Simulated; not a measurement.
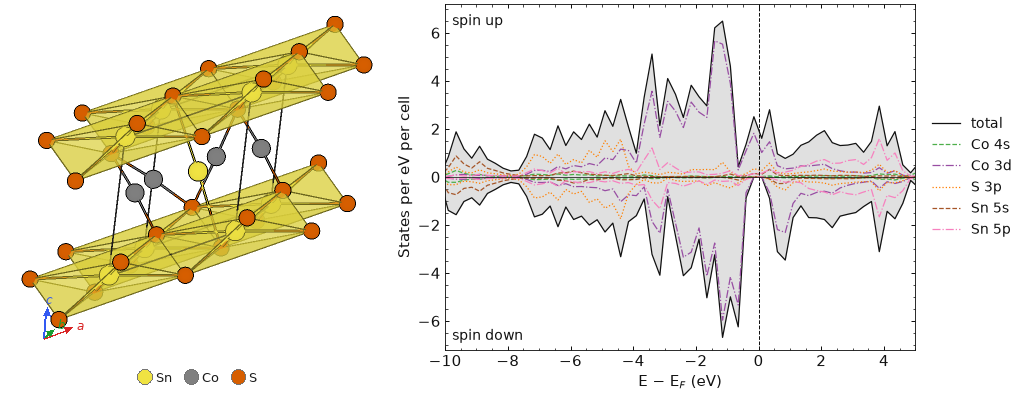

Density of states, beside the structure. Energies are counted from the Fermi level. The partial curves are projected on Löwdin-orthogonalised atomic shells. Spin-down states are drawn negative.

The material is Co$_{3}$Sn$_{2}$S$_{2}$, space group P1 (No. 1), 7 atoms in the cell, a cell with substituted atoms; a = 5.05 Å, b = 5.18 Å, c = 5.37 Å, α = 117.06°, β = 61.34°, γ = 119.85°.

Level of theory: DFT with r2SCAN, PAW plane waves, spin-polarised, 4×4×4 k mesh, 500 eV cutoff.

> What is the density of states at the Fermi level?

It is a half-metal: only one spin has states at the Fermi level. The density of states at the Fermi level is about 2.1 per eV and cell (mean within 0.25 eV), or 0.29 per atom.

> Which states dominate at the Fermi level?

By projected weight, the states within 0.3 eV of the Fermi level are Co 3d (70 %) and S 3p (15 %).

> Where is the centre of the Co 3d band?

Over the range shown, the centre of the Co 3d weight lies 1.7 eV below the Fermi level, and about 80 % of the shell is filled.

> How spin-polarised are the states at the Fermi level?

At the Fermi level spin up gives about 2.1 and spin down about 0 states per eV, a polarisation (up − down)/(up + down) of about 1.0.

> Is the cell magnetic? Give the net moment.

The two spin channels differ: the cell has a net moment of 1.0 μB, with spin up in the majority.

The structure was built from a prototype or by substitution, so it need not be a known phase. The cell is at 8 GPa in this functional.

Cost: the run behind this (7 atoms in its input) took 2.5 min of wall time on one thread (processor not recorded). The program was a development build.
